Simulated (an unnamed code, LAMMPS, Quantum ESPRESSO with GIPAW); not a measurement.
# P2Si3Ca2Na4O15: predicting 31P, 23Na and 17O parameters site by site

The model is a phosphosilicate glass of 26 atoms, P2Si3Ca2Na4O15, relaxed by DFT.

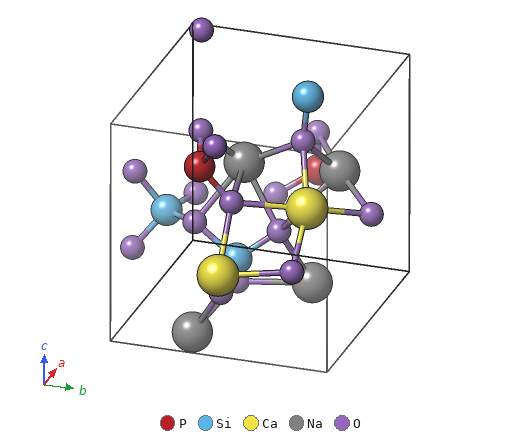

The relaxed model (phosphorus red, silicon blue, calcium yellow, sodium grey, oxygen purple). Bonds to atoms that aren't drawn are left out. Some periodic images of atoms are drawn too.

```tsv
atom	surroundings	further	mean bond (Å)	bridge angle (°)
P1	Q1	next 1 Si	1.562	132
P2	Q2	next 2 Si	1.560	141
Na8	Na[5]	-	2.473	-
Na9	Na[4]	-	2.437	-
Na10	Na[6]	-	2.504	-
Na11	Na[5]	-	2.387	-
O12	non-bridging Si-O	near 1 Ca, 1 Na	1.640	-
O13	non-bridging P-O	near 1 Ca, 1 Na	1.518	-
O14	bridging Si-O-Si	near 1 Na	1.655	155
O15	non-bridging P-O	near 1 Ca, 1 Na	1.520	-
O16	non-bridging Si-O	near 2 Ca, 1 Na	1.612	-
O17	non-bridging Si-O	near 1 Ca, 2 Na	1.592	-
O18	non-bridging Si-O	near 1 Ca, 2 Na	1.637	-
O19	non-bridging P-O	near 1 Ca, 2 Na	1.550	-
O20	bridging P-O-Si	-	1.634	148
O21	non-bridging P-O	near 2 Ca, 1 Na	1.536	-
O22	non-bridging P-O	near 2 Na	1.511	-
O23	bridging P-O-Si	near 1 Na	1.656	133
O24	bridging Si-O-Si	near 1 Na	1.682	125
O25	bridging P-O-Si	near 1 Na	1.644	132
O26	non-bridging Si-O	near 1 Ca, 3 Na	1.630	-
```

Q: Estimate the NMR parameters of these atoms (PBE; GIPAW shieldings, PAW field gradients).

To turn shieldings into shifts, lines fitted to measured solids are used. 31P: δ = (280.8 − σ) / 1.327, zero at 85 % H3PO4, fitted to 6 measured sites in AlPO4, BPO4, CaHPO4·2H2O, GaPO4, Li3PO4 and NH4H2PO4, with a scatter of 0.93 ppm (standard error over the points kept); 23Na: δ = (558.5 − σ) / 1.367, zero at aqueous Na+, fitted to 5 measured sites in Na2S, Na2Si2O5, NaCl, NaF and NaOH, with a scatter of 2.9 ppm (standard error over the points kept). Those crystals were relaxed in atoms and cell by the unnamed code on the PAW set used for this model (soft_1). The σ that goes into the lines is σ_iso plus the shape term of a spherical sample, 7.2 ppm here. No line is used for 43Ca: fewer than four measured compounds were at hand. Of the shifts, some of 23Na (fitted from 7.17 to 49.8 ppm) lie beyond the fitted range, where the error can exceed the scatter.

σ_iso holds no macroscopic shape term. C_Q is for 23Na and 17O.

```tsv
atom	σ_iso (ppm)	span (ppm)	δ_iso (ppm)	C_Q (MHz)	η_Q
P1	283.4	143.6	-7.4	-	-
P2	293.2	215.0	-14.8	-	-
Na8	545.3	21.1	4.4	3.10	0.41
Na9	548.5	27.1	2.1	-2.20	0.35
Na10	547.4	25.1	2.8	2.61	0.71
Na11	528.2	39.4	16.9	3.91	0.97
O12	123.6	181.8	-	-3.42	0.03
O13	136.8	113.3	-	-5.49	0.06
O14	194.1	79.5	-	-6.02	0.31
O15	139.9	127.9	-	-5.43	0.14
O16	126.6	101.5	-	-3.26	0.48
O17	181.5	90.6	-	-3.28	0.22
O18	165.2	137.3	-	-3.28	0.46
O19	149.9	116.0	-	-5.95	0.09
O20	159.2	111.3	-	-8.09	0.24
O21	115.7	80.0	-	-5.70	0.14
O22	159.6	95.7	-	-5.22	0.23
O23	151.2	104.5	-	-7.02	0.38
O24	181.8	69.4	-	-4.67	0.33
O25	153.5	102.2	-	-6.89	0.57
O26	183.9	81.8	-	-3.25	0.18
```

The mean 31P shift falls with the number of bridging anions, by 7 ppm per bridge from Q1 to Q2, the order on which Qn assignments rest, though with so few atoms angles weigh in as well. Non-bridging oxygens have smaller couplings than bridging ones (mean P_Q 4.5 against 6.7 MHz), as their bonds to the modifiers are more ionic. A cell this small, quenched at 20 K/ps, samples local units but gives no reliable shares of them. Strain and the lack of motion tend to raise the couplings of tetrahedral and modifier sites above measured ones. In tests on four oxide crystals this set-up gave field gradients 4 to 9 % above those of a second PAW code at oxygen, and 6 % below at Al in corundum. Semilocal functionals place the empty d states of Ca too low, which deshields neighbouring O and F too much. The k mesh (2×2×2, shifted) is coarse and was not converged for this cell.

Wall times in the study that this comes from, which may hold more runs than are used here (PBE, Na4Ca2Si3P2O15, 26 atoms, k-mesh 2×2×2), on shared hosts:

| program | run | cutoff | hardware | wall time |
| --- | --- | --- | --- | --- |
| unnamed code | SCF and fields at the nuclei | 420 eV | 4 threads of Arm Neoverse V1 | 10 s |

Each time is that of one step. Some steps read the files of earlier runs, which need not all be listed here.

[Logs are printed without paths, hosts, clocks, repeated set-up lines and the standing remarks that a program may print on its own settings, such as how far it seeks lower states.]

[Hosts, paths, dates, database ids (printed as entryN), source tags and the programs' standing remarks are cut or masked in the printed files.]

[Where a shifted k mesh is named, it is that of the shielding runs; field gradients and relaxations by the unnamed code can have run on the unshifted mesh.]

[This study's Quantum ESPRESSO runs used a patched development version (8.0dev).]
